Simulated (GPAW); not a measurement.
# A GW run on PtSe2 (1T monolayer) in GPAW, with inputs changed

A base run on PtSe2 (1T monolayer), then changed inputs.

Calculated with GPAW 26.7.0; LDA and many-body steps on it, plane waves.

## 1. Set-up

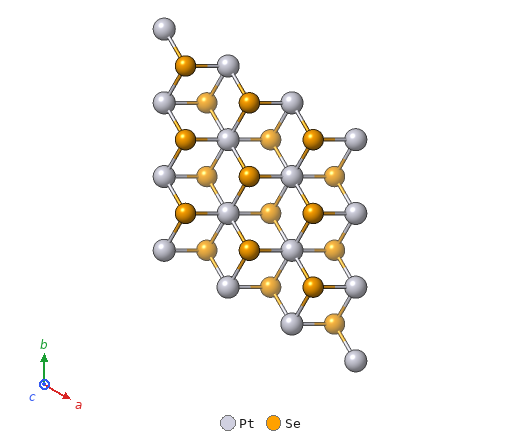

Start, viewed from above; platinum light grey, selenium orange. 3×3×1 cells are drawn. Some periodic images of atoms are drawn too.

The cell holds 3 atoms: 1 Pt and 2 Se. Its edges and angles: a = 3.669 Å, b = 3.669 Å, c = 14.100 Å, α = 90.0°, β = 90.0°, γ = 120.0°. Vacuum lies along c.

As a file:

```xyz
3
Lattice="3.6686 0.0000 0.0000 -1.8343 3.1771 0.0000 0.0000 0.0000 14.1000" Properties=species:S:1:pos:R:3
Pt    0.0000    0.0000    7.0500
Se    0.0000    2.1181    8.3416
Se    1.8343    1.0590    5.7584
```

The structure was relaxed with LDA. The runs that relaxed it are not among those shown. Spin-orbit coupling is left out unless a step names it.

## 2. Base

This step: GPAW 26.7.0; G0W0 on LDA, plane waves, PAW.

G0W0 replaces the xc potential by the self-energy, built once from these orbitals. Only a window of levels is corrected, while the sums run over the empty bands that the input names.

Contents of run.py:

```python
import json
import numpy as np
from gpaw.mpi import world
from gpaw.response.g0w0 import G0W0

gw = G0W0('full.gpw',
    filename='gw',
    kpts=[0, 3],
    bands=(12, 16),
    ecut=30,
    nbands=61,
    truncation='2D',
    integrate_gamma='sphere',
    q0_correction=True,
    frequencies={'type': 'nonlinear', 'domega0': 0.15, 'omega2': 15.0},
    eta=0.1,
    nblocksmax=True)
gw.calculate()
res = {mode: {k: v for k, v in r.items() if k != 'sigma_eskwn'}
       for mode, r in gw.all_results.items()}

if world.rank == 0:
    with open('result.json', 'w') as f:
        json.dump(res, f, default=lambda x: x.tolist())
```

Command:

```sh
mpirun -n 16 gpaw python run.py
```

Numbers of over 12 decimals in the logs are rounded to 6 here.

The log of the run:

```text
Using integrator: PointIntegrator
NonLinearFrequencyDescriptor(from 0.000 to 81.262 eV, 168 points)
Nonperiodic BCs:  [False False  True]
Using integrator: PointIntegrator
NonLinearFrequencyDescriptor(from 0.000 to 81.262 eV, 168 points)
Nonperiodic BCs:  [False False  True]
Applying analytical 2D correction to W:
    Evaluating Gamma point contribution to W on a 17x17x1 grid
  ___  _ _ _
 |   || | | |
 | | || | | |
 |__ ||_____|
 |___|

BZ k-points: Symmetries present (total): 12

  [... matrices ...]
81 k-points: 9 x 9 x 1 Monkhorst-Pack grid
12 k-points in the irreducible part of the Brillouin zone
       k-points in crystal coordinates                weights
   0:     0.00000000    0.00000000    0.00000000          1/81
   1:     0.11111111    0.00000000    0.00000000          6/81
   2:     0.22222222   -0.11111111    0.00000000          6/81
   3:     0.22222222    0.00000000    0.00000000          6/81
   4:     0.33333333   -0.11111111    0.00000000         12/81
   5:     0.33333333    0.00000000    0.00000000          6/81
   6:     0.33333333    0.33333333    0.00000000          2/81
   7:     0.44444444   -0.22222222    0.00000000          6/81
   8:     0.44444444   -0.11111111    0.00000000         12/81
   9:     0.44444444    0.00000000    0.00000000          6/81
          ...
  11:     0.44444444    0.44444444    0.00000000          6/81

Distributing spins, k-points and bands (1 x 2 x 4) over 2 processes
Number of blocks: 8

Quasi particle states:
k-points (IBZ indices): [0, 3]
Band range: (12, 16)
  [... matrices ...]
Computational parameters:
Plane wave cut-off: 30 eV
Number of bands: 61
Coulomb cutoff: 2D
Broadening: 0.1 eV

fxc modes: GW
Kernel: RPA
Using full-frequency real axis integration
Summing all q:

Calculating screened Coulomb potential
2D Coulomb truncation
NonLinearFrequencyDescriptor(from 0.000 to 81.262 eV, 168 points)
Removing empty qpoint cache files...

Calculating chi0 body with:
    Ground state adapter containing:
    Number of spins: 1
    Number of kpoints: 81
    Number of irreducible kpoints: 12
    Number of completely occupied states: 14
    Number of partially occupied states: 14
    Occupied states memory: 4.844970703125 M / cpu

    Linear response parametrization:
    q_c: [0.0, 0.0, 0.0]
    Number of frequency points: 168
    Planewave cutoff: 30.0
    Number of bands: 61
    Number of planewaves: 67
    Broadening (eta): 0.1
    comm.size: 16
    kncomm.size: 2
    blockcomm.size: 8

    Memory estimate of potentially large arrays:
        chi0_wGG: 1.438431 M / cpu
Integrating chi0 body.

Symmetries of q_c:
    Direct symmetries (Uq -> q): 12
    Indirect symmetries (TUq -> q): 0
In total 12 allowed symmetries.

  [... matrices ...]
12 groups of equivalent kpoints. 85.185185% reduction.

Integral kind: spectral function
Integrating chi0 head and wings.

Symmetries of q_c:
    Direct symmetries (Uq -> q): 12
    Indirect symmetries (TUq -> q): 0
In total 12 allowed symmetries.

  [... matrices ...]
12 groups of equivalent kpoints. 85.185185% reduction.

Integral kind: spectral function wings

Calculating chi0 body with:
    Ground state adapter containing:
    Number of spins: 1
    Number of kpoints: 81
    Number of irreducible kpoints: 12
    Number of completely occupied states: 14
    Number of partially occupied states: 14
    Occupied states memory: 4.844970703125 M / cpu

[... the further q-points ...]

Results:
f:      Occupation numbers
eps:     KS-eigenvalues [eV]
vxc:     KS vxc [eV]
exx:     Exact exchange [eV]
sigma:   Self-energies [eV]
dsigma:  Self-energy derivatives
Z:       Renormalization factors
qp:      QP-energies [eV]

k-point 0 (0): (0.000, 0.000, 0.000)                GW
band       f     eps     vxc     exx   sigma  dsigma       Z      qp
                                                                   GW
  12   1.000  -1.120 -16.604 -17.829   1.789  -0.365   0.733  -0.707
  13   1.000  -1.120 -16.604 -17.829   1.789  -0.365   0.733  -0.707
  14   0.000   2.007 -21.117 -17.192  -2.037  -0.599   0.626   3.188
  15   0.000   2.007 -21.117 -17.192  -2.037  -0.599   0.626   3.188

k-point 1 (3): (0.222, 0.000, 0.000)                GW
band       f     eps     vxc     exx   sigma  dsigma       Z      qp
                                                                   GW
  12   1.000  -1.368 -18.577 -20.484   2.395  -0.374   0.728  -1.013
  13   1.000  -1.321 -15.549 -17.150   1.938  -0.393   0.718  -1.078
  14   0.000   0.226 -19.307 -16.065  -1.515  -0.358   0.737   1.498
  15   0.000   1.563 -20.264 -16.282  -2.036  -0.567   0.638   2.805
```

The job ended after 42 s (16 MPI ranks of Arm Neoverse V2, shared host; peak memory 4.8 GiB; 9.5 min of CPU time).

This step gave:

```yaml
g0w0_gap_on_the_points_computed: 2.206 eV
least_direct_g0w0_gap_on_the_computed_points: 2.511 eV
z_at_the_valence_top: 0.7325
z_at_the_conduction_bottom: 0.7365
starting_gap_on_the_mesh: 1.346 eV
k_of_the_valence_top: 0, 0, 0
k_of_the_conduction_bottom: 0.2222, 0, 0
```

The gap on the mesh goes from 1.35 eV to 2.21 eV, a correction of +0.86 eV.

## 3. Bands and relbands together

run.py, as its differences from that of step 2:

```diff
@@ -9,4 +9,4 @@
     bands=(12, 16),
-    ecut=30,
-    nbands=61,
+    ecut=40,
+    nbands=94,
     truncation='2D',
@@ -16,3 +16,4 @@
     eta=0.1,
-    nblocksmax=True)
+    nblocksmax=True,
+    relbands=(-1, 1))
 gw.calculate()
```

Command:

```sh
mpirun -n 16 gpaw python run.py
```

The log of the run:

```text
Using integrator: PointIntegrator
NonLinearFrequencyDescriptor(from 0.000 to 91.563 eV, 174 points)
Nonperiodic BCs:  [False False  True]
Using integrator: PointIntegrator
NonLinearFrequencyDescriptor(from 0.000 to 91.563 eV, 174 points)
Nonperiodic BCs:  [False False  True]

--- the script ended with ---
ValueError: Use bands or relbands!
```

Wall time 12 s (16 MPI ranks); peak memory 2.9 GiB.

The run stopped with an error after 12 s.

The program's words: ValueError: Use bands or relbands!

The fault put into this input: bands and relbands together.

## 4. Side by side

Times are wall times on 16 MPI ranks of Arm Neoverse V2, shared host, good to a factor of about two.

```
 run   mesh  bands  screening cutoff (eV)  DFT gap (eV)  gap on the mesh (eV)  direct (eV)  time
base  9×9×1     61                     30         1.346                 2.206        2.511  42 s
```

## 5. Outcome

| Quantity | Value |
| --- | --- |
| base | 2.206 eV |
| known limits | not at the basis limit; no spin polarisation; d states lean on the start; no spin-orbit coupling |

**Reading.** Bands and cutoff are finite, so the gap is not at the basis limit. The miss can reach some tenths of an eV and take either sign; the mesh is an error of its own. These stock PAW sets were not made for GW; the filled d or f shell of Se lies in the frozen core, which bears on start and correction. In the G0W0 run levels were corrected at 2 k points alone, so a gap called «on the mesh» is the least over those, and an edge elsewhere would be missed. Mesh or cutoff lie under what a gap needs, so these runs test behaviour and cost; their gaps are not to be quoted. The runs have no spin polarisation. For a closed low-spin shell that is the natural state; where a d or f shell is open it is a constraint, and the gap is then not the crystal's own. With d states at the gap, one-shot GW leans hard on its start. The many-body steps are scalar-relativistic: spin-orbit coupling is not in them.

[Paths, hosts, dates, memory and timing lines, banners, echoed tables and standing remarks are left out of the program output.]

[Logs are printed without paths, hosts, clocks, repeated set-up lines and the standing remarks that a program may print on its own settings, such as how far it seeks lower states.]

[Runs of the session that timed out or met a known fault of the program may be left out.]

[Hosts, paths, dates, database ids (printed as entryN), source tags and the programs' standing remarks are cut or masked in the printed files.]
